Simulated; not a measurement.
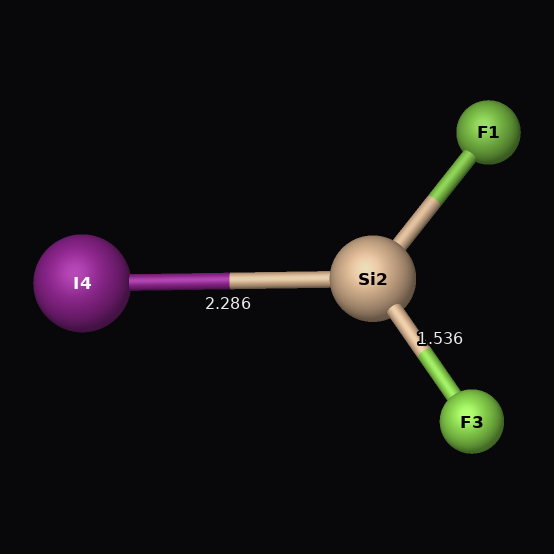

Bond lengths are marked in Å; every bond is drawn as one stick. The species has charge +1 and is a spin singlet. The computed structure is the end point of a PBE0-D4/def2-TZVP optimisation. No frequency run is at hand to confirm it as a minimum.

Question: Assign a bond order to each marked bond.

Answer: Si2–F3 single; Si2–I4 single. This is one Lewis structure.

Question: Give the structure as SMILES.

Answer: F[Si+](F)I

Timing: the PBE0-D4/def2-TZVP relaxation behind this (4 atoms in its input) took 13 s of wall time on 2 threads of Intel Xeon Platinum 8488C. The host was shared with other jobs. The program was a development build.
